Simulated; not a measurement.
**Run report: MgF2, GW calculation**

MgF2 (Fm-3m, 3 atoms in the cell), computed with DFT, HSE06, plane waves, PAW, no spin polarisation (unnamed code).

The structure was built on a prototype by a generator. Some settings of this run were made unusual or wrong on purpose. The geometry comes from this level: r2SCAN.

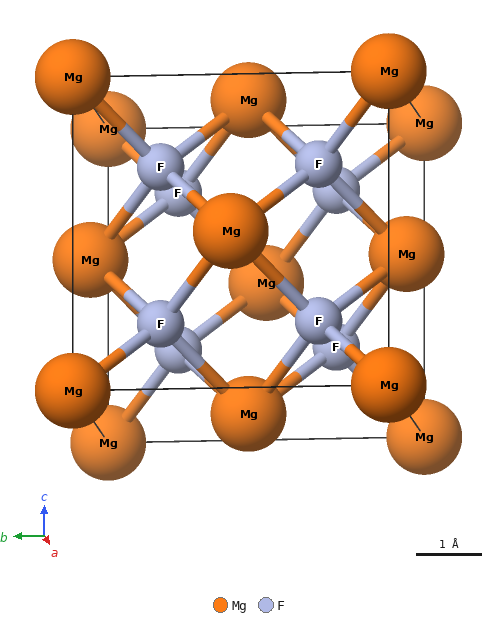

Figure 1. The structure as given in the input (ball-and-stick view of the cell 4 times as large as that of the calculation, set on its symmetry axes, seen at an oblique angle).

Outcome:

```csv
quantity,value
outcome,converged
space group (tolerance 0.01 Å),Fm-3m (225)
electrons treated,24
free energy,−3545.1395 eV
Fermi energy,2.542 eV
gap on the k-point mesh,8.70 eV
quasiparticle gap on the mesh,12.11 eV
hardware,"4 threads of an x86-64 CPU, shared host"
wall time,20 s (CPU time 38 s)
peak memory,0.48 GiB
```

Some settings of this run were drawn to be unusual or wrong. It converged; results that depend on the unusual settings are not reference values. The GW levels are not extrapolated in basis or mesh.

Input:
```yaml
crystal:
  lattice:
    - [0.0, 2.4613375095, 2.4613375095]
    - [2.4613375095, 0.0, 2.4613375095]
    - [2.4613375095, 2.4613375095, 0.0]
  atoms:
    - { symbol: Mg, position: [0.0, 0.0, 0.0] }
    - { symbol: F, position: [0.25, 0.25, 0.25] }
    - { symbol: F, position: [0.75, 0.75, 0.75] }
kpoints:
  mp_grid: { grid: [4, 4, 4] }
hamiltonian:
  xc: hse06
scf:
  occupations: { method: fixed }
gw:
  n_empty_bands: 8
  ecut_chi: 80
  qp_bands: [v1, c1]
  qp_kpoints: band_edges
  screening: { model: contour_deformation }
```

Launch command:
```bash
dft run input.yaml --threads 4 --pin off --max-ram 3686MiB --backend cpu --events-out ev --progress --plain --runs-dir out
```

Output:
```
Engine: dft, x86_64-unknown-linux-gnu
Pseudopotentials: kind: paw
Pseudopotential: Mg, paw, valence charge 10, recommended cutoff 420 eV (normal), Mg.paw
Pseudopotential: F, paw, valence charge 7, recommended cutoff 420 eV (normal), F.paw
Functional definition: HSE06
  parameter a = 0.25
  parameter omega = 0.11/bohr
  exchange = pbe_x - a*pbe_x_sr(omega) + a*exact_x_sr(omega)
  correlation = pbe_c
davidson cushion auto → on  (no smearing: the cushion is to keep the highest requested band from converging to the state above it; pin scf.eigensolver.cushion to override)
Crystal: 3 atoms, lattice volume = 29.822 Å³
Basis set: ecut = 420 eV, 561 PW (Γ)
Bands: 16, of which v1, the nominal top of the filled ones, is band 12 counted from 1 (11 counted from 0)
Symmetry: 48 space group operations
Space group: Fm-3m (ITA 225), of the structure as read, at distance tolerance 3.1e-5 Å
k-points: 8 of 64
Non-local potential: Mg, projectors of the file, l = 0: 3, l = 1: 2, l = 2: 1
Non-local potential: F, projectors of the file, l = 0: 2, l = 1: 2, l = 2: 1
PAW form: soft (Blöchl's): semilocal exchange-correlation on the pseudo side does not see the compensation charge
PAW frozen core: Mg, regenerated for the run's functional, and the local potential with it (the file was generated under x = pbe(κ = 0.804, μ = 0.2195149727645171), c = pbe(β = 0.06672455060314922))
PAW frozen core: F, regenerated for the run's functional, and the local potential with it (the file was generated under x = pbe(κ = 0.804, μ = 0.2195149727645171), c = pbe(β = 0.06672455060314922))
PAW one-centre angular grid: Mg, 110 points (default); XC on 96 Gauss nodes
PAW one-centre angular grid: F, 110 points (default); XC on 64 Gauss nodes
Initial density: superposition of atomic densities (neutral atoms: chi_scale 0, normalization atom), corrected by the library's trained network
Initial wavefunctions: pseudopotential atomic-orbital guess
Functional: x = pbe(κ = 0.804, μ = 0.2195149727645171), c = pbe(β = 0.06672455060314922), warm-up for x = pbe(κ = 0.804, μ = 0.2195149727645171) + 0.25 (exact − pbe) at short range (hse, ω = 0.20786987370883472 Å⁻¹), c = pbe(β = 0.06672455060314922); HSE06 as pw.x's `hse` composes it (authors' and Libxc's form: `xc: wpbeh`)
SCF iter   1: F=—  HF=-3545.054002 eV  |F-HF|=—  |Δ(HF+E_count)|=         —  Δρ=1.03e-3  dr2=1.20e-4  ethr=1.77e-3  ⟨swp⟩=2.0  Hψ=912  notcnv=0
preconditioner: auto → none  [insulator: Δε(μ)=6.492 eV  Ē_g=20.549 eV  n_scr=14 (ndim 8)  ℏωp=27.2 eV  f_vac=0.071]
SCF iter   2: F=-3545.054480 eV  HF=-3545.054363 eV  |F-HF|=1.17e-4  |Δ(HF+E_count)|=   3.61e-4  Δρ=5.12e-4  dr2=2.96e-5  ethr=5.02e-7  ⟨swp⟩=4.4  Hψ=405  notcnv=0
SCF 1 stopped early in 2 iterations: F = -3545.054480 eV  dr2 = 2.96e-5
  greatest PAW one-centre occupation: 1.000 electrons in one spin orbital (limit 2), on the Mg atom at site 0 (counted from 0), in its partial waves of l = 0
Initial density: handed on by an earlier stage of this run
Initial wavefunctions: those handed on with the density
Functional: x = pbe(κ = 0.804, μ = 0.2195149727645171) + 0.25 (exact − pbe) at short range (hse, ω = 0.20786987370883472 Å⁻¹), c = pbe(β = 0.06672455060314922); HSE06 as pw.x's `hse` composes it (authors' and Libxc's form: `xc: wpbeh`)
Exchange kernel: α = 0.2500, screened, ω = 0.2079 Å⁻¹, Wigner–Seitz truncation, v(0) = 999.1881 eV·Å³, q-mesh 4×4×4, nearest image of the exchange supercell L = 13.92 Å, pair-density grid 15×15×15, without the augmentation charges, whose exchange is taken in its separable form by FFT convolution over the k-point mesh (sized by the pseudopotential files, 20×20×20 at the most), smooth part of the exact exchange by density-matrix convolution
Frozen-core exchange: fock
SCF iter   1: F=—  HF=-3545.141053 eV  |F-HF|=—  |Δ(HF+E_count)|=         —  Δρ=8.75e-3  dr2=1.94e-2  ethr=1.23e-6  ⟨swp⟩=5.5  Hψ=609  notcnv=0
preconditioner: auto → none  [insulator: Δε(μ)=8.756 eV  Ē_g=23.531 eV  n_scr=14 (ndim 8)  ℏωp=27.2 eV  f_vac=0.075]
SCF iter   2: F=—  HF=-3545.135066 eV  |F-HF|=—  |Δ(HF+E_count)|=   5.99e-3  Δρ=5.01e-3  dr2=2.36e-3  ethr=1.23e-6  ⟨swp⟩=4.1  Hψ=488  notcnv=0
SCF iter   3: F=—  HF=-3545.139510 eV  |F-HF|=—  |Δ(HF+E_count)|=   4.44e-3  Δρ=2.07e-3  dr2=8.60e-4  ethr=1.23e-6  ⟨swp⟩=3.4  Hψ=363  notcnv=0
SCF iter   4: F=—  HF=-3545.139237 eV  |F-HF|=—  |Δ(HF+E_count)|=   2.73e-4  Δρ=4.86e-4  dr2=5.88e-5  ethr=1.23e-6  ⟨swp⟩=3.0  Hψ=325  notcnv=0
SCF iter   5: F=—  HF=-3545.139282 eV  |F-HF|=—  |Δ(HF+E_count)|=   4.41e-5  Δρ=2.56e-4  dr2=1.44e-5  ethr=2.07e-7  ⟨swp⟩=3.1  Hψ=319  notcnv=0
iter 6 solved again at ethr=3.37e-10 eV; its pass at ethr=5.38e-8 eV (dr2=8.10e-8 eV) is discarded
SCF iter   6: F=-3545.139278 eV  HF=-3545.139278 eV  |F-HF|=5.26e-8  |Δ(HF+E_count)|=   3.89e-6  Δρ=2.79e-5  dr2=1.61e-6  ethr=3.37e-10  ⟨swp⟩=3.6  Hψ=693  notcnv=0
SCF 2 stopped early in 6 iterations: F = -3545.139278 eV  dr2 = 1.61e-6
hybrid outer 1: dexx = +5.736e-3 eV, tail = 4.37e-5 eV
Exchange kernel: α = 0.2500, screened, ω = 0.2079 Å⁻¹, Wigner–Seitz truncation, v(0) = 999.1881 eV·Å³, q-mesh 4×4×4, nearest image of the exchange supercell L = 13.92 Å, pair-density grid 15×15×15, without the augmentation charges, whose exchange is taken in its separable form by FFT convolution over the k-point mesh (sized by the pseudopotential files, 20×20×20 at the most), smooth part of the exact exchange by density-matrix convolution
Frozen-core exchange: fock
SCF iter   1: F=—  HF=-3545.139457 eV  |F-HF|=—  |Δ(HF+E_count)|=         —  Δρ=6.48e-5  dr2=1.02e-6  ethr=9.09e-7  ⟨swp⟩=2.1  Hψ=289  notcnv=0
preconditioner: auto → none  [insulator: Δε(μ)=8.705 eV  Ē_g=23.460 eV  n_scr=14 (ndim 8)  ℏωp=27.2 eV  f_vac=0.100]
iter 2 solved again at ethr=3.64e-10 eV; its pass at ethr=3.87e-9 eV (dr2=8.74e-8 eV) is discarded
SCF iter   2: F=—  HF=-3545.139457 eV  |F-HF|=—  |Δ(HF+E_count)|=   3.04e-7  Δρ=2.87e-5  dr2=1.05e-7  ethr=3.64e-10  ⟨swp⟩=2.1  Hψ=704  notcnv=0
SCF iter   3: F=-3545.139457 eV  HF=-3545.139457 eV  |F-HF|=4.70e-8  |Δ(HF+E_count)|=   7.14e-8  Δρ=1.88e-5  dr2=5.91e-8  ethr=3.64e-10  ⟨swp⟩=3.5  Hψ=390  notcnv=0
SCF 3 converged in 3 iterations: F = -3545.139457 eV  dr2 = 5.91e-8
```

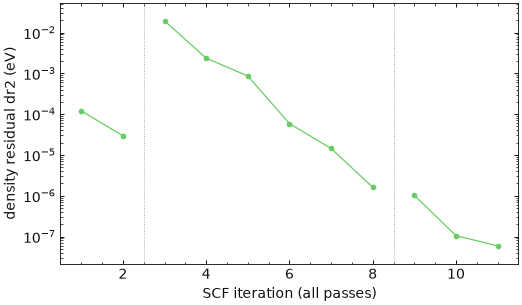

Figure 2. Convergence of the self-consistent field: density residual dr2 against the SCF iteration. The run starts with a semilocal functional; after that each stretch between dotted lines is one SCF of the hybrid functional between two exact rebuilds of the exchange operator by the outer loop. Early passes are stopped at a loose threshold. The passes take 2, 6 and 3 iterations.

```
hybrid outer 2: dexx = +1.970e-7 eV, tail = 1.47e-7 eV, Δε = 2.67e-3 eV (about 2.97e-4 eV left of the loop's levels)
NSCF: frozen V_eff on 8 k-points
Exchange-term sweep: 0 of 8 (spin, k) points
Exchange-term sweep: 1 of 8 (spin, k) points
Exchange-term sweep: 2 of 8 (spin, k) points
Exchange-term sweep: 3 of 8 (spin, k) points
Exchange-term sweep: 4 of 8 (spin, k) points
Exchange-term sweep: 5 of 8 (spin, k) points
Exchange-term sweep: 6 of 8 (spin, k) points
Exchange-term sweep: 7 of 8 (spin, k) points
Exchange-term sweep: 8 of 8 (spin, k) points
G₀W₀ screening: q 1/8
G₀W₀ screening: q 2/8 (q-point 5)
G₀W₀ screening: q 3/8 (q-point 6)
G₀W₀ screening: q 4/8 (q-point 2)
G₀W₀ screening: q 5/8 (q-point 4)
G₀W₀ screening: q 6/8 (q-point 8)
G₀W₀ screening: q 7/8 (q-point 3)
G₀W₀ screening: q 8/8 (q-point 7)
G₀W₀ self-energy: k 1/7
G₀W₀ self-energy: k 2/7
G₀W₀ self-energy: k 3/7
G₀W₀ self-energy: k 4/7
G₀W₀ self-energy: k 5/7
G₀W₀ self-energy: k 6/7
G₀W₀ self-energy: k 7/7
NSCF: frozen V_eff on 1 k-points
hybrid SCF converged: 2 outer / 9 inner (+2 warm-up), last move |dexx| = 1.97e-7 eV, tail = 1.47e-7 eV
Stability not checked: this state was not tested for a lower state beside it, because the functional holds exact exchange (a hybrid, or Hartree-Fock), whose exchange loop this test does not read (fock_operator; see scf.lower_state_search)
Free energy (F): -3545.139457 eV
Frozen-core exchange: fock
Harris-Foulkes:  -3545.139457 eV  (|F-HF|=4.70e-8)
Internal energy: -3545.139457 eV  (E = F + TS)
E sigma→0 (E₀):  -3545.139457 eV
Fermi energy:    2.541703 eV
--- Per-component energies (eV) ---
  E_band       = -448.190035
  E_kinetic    = 498.482639
  E_local      = -2461.352420  (includes V_loc(G=0)·N_el)
  E_nonlocal   = 238.527094
  E_hartree    = 877.411838
  E_xc         = -153.060312
  E_vxc        = -194.762092  (∫ρ·V_xc dr)
  E_exx        = -105.437009  (= α·E_x^exact, valence–valence)
  E_paw        = -627.276617  (= ΣΔE_a)
  E_vpaw       = -73.046227  (= ΣTr[D̂ρ^β])
  E_aug_tail   = 0.004125  (compensation charges beyond the density's cutoff)
  E_ewald      = -1812.343518
  E_core_change = -0.095277  (= ΣΔE_core)
  E_smearing   = -0.000000  (= −TS)
  E_closure    = -0.000000  (closes the sum)
  Σ components = -3545.139457   (vs F -3545.139457, Δ=0.00e0)
--- Band table (eV; the first three rows and the last of 8) ---
  k-point 0: bands = ["-73.1820", "-38.0855", "-38.0855", "-38.0855", "-20.5827", "-18.5540", "-0.3594", "-0.3594", "-0.3594", "1.8338", "1.8338", "1.8338", "11.2459", "19.9769"]
  k-point 1: bands = ["-73.1815", "-38.0965", "-38.0870", "-38.0870", "-20.2540", "-18.8341", "-0.3315", "-0.1383", "-0.1383", "0.9136", "1.3886", "1.3886", "13.1705", "18.5744"]
  k-point 2: bands = ["-73.1810", "-38.1075", "-38.0884", "-38.0884", "-19.5461", "-19.4889", "-0.1573", "-0.0153", "0.4901", "0.4901", "0.5445", "0.5445", "16.1382", "16.7891"]
  k-point 7: bands = ["-73.1807", "-38.1005", "-38.1005", "-38.0924", "-19.4586", "-19.4586", "-1.8065", "-1.6976", "0.4134", "0.4134", "2.3069", "2.3930", "17.0649", "18.0907"]
  guard bands above this table: 2 of the run's 16 bands. The solve was not asked for them (output.publish_guard_bands: true or output.eigenvalues: true publishes all)
--- G₀W₀: contour deformation, 5 samples at zero and on the imaginary axis and 2 off it, 64 q-points, 8 empty bands' worth ---
  eigenvalues of the whole cell's RPA ε∞ on this k-mesh (on a slab, of 1 + 4πα/V) = 1.7296, 1.7296, 1.7296; static W/v taken at q = 0 is 0.578172
  bands read: the sum over 20 bands ends inside a degenerate multiplet in 1 slot, whose members it reads at an even weight; the widest, k=0: bands 20 to 22 (counted from 1) at 1/3 each
  gw.qp_kpoints: band_edges: 7 of 8 stored k-points solved, in 1 pass; an edge of the gap read off the rows below is read off those points alone
    valence top: of the k-points left out ik 4 came nearest to being solved in a further pass, in band 12 (counted from 1, as in the quasiparticle table): it holds the edge there only if its correction is more favourable than any solved in that band by at least 0.606 eV; those differ by 0.225 eV
    conduction bottom: of the k-points left out ik 4 came nearest to being solved in a further pass, in band 13 (counted from 1, as in the quasiparticle table): it holds the edge there only if its correction is more favourable than any solved in that band by at least 4.843 eV; those differ by 0.371 eV
    ik  band        ε_KS         Σx   Σc(E_QP)       V_xc       Z   E_QP_lin       E_QP  E_QP is
     0    12      1.8338   -32.1122     4.6602   -26.1011  0.8465     0.4712     0.4829  root
     0    13     11.2459    -7.6512    -2.1494   -11.9291  0.9149    13.3897    13.3744  root
     1    12      1.3886   -31.6132     4.6625   -25.5430  0.8451    -0.0322    -0.0191  root
     1    13     13.1705    -8.9600    -2.0662   -13.3359  0.9074    15.4998    15.4803  root
     2    12      0.5445   -30.9620     4.6979   -24.7611  0.8419    -0.9745    -0.9584  root
     2    13     16.1382    -7.5627    -2.1340   -11.9326  0.9024    18.3958    18.3741  root
     3    12      1.9962   -32.2722     4.6610   -26.2776  0.8467     0.6513     0.6626  root
     3    13     13.5646    -8.5616    -2.1229   -13.0094  0.9080    15.9097    15.8895  root
     5    12      2.1702   -32.4502     4.6592   -26.4743  0.8471     0.8426     0.8535  root
     5    13     15.2368    -8.6851    -2.1418   -13.2434  0.9031    17.6775    17.6533  root
     6    12      2.5417   -32.8655     4.6551   -26.9322  0.8478     1.2535     1.2635  root
     6    13     16.2024    -3.3887    -2.2008    -7.6346  0.9188    18.2633    18.2475  root
     7    12      2.3930   -32.7031     4.6568   -26.7520  0.8474     1.0883     1.0987  root
     7    13     17.0649    -5.4208    -2.1505    -9.6441  0.9056    19.1566    19.1377  root
```
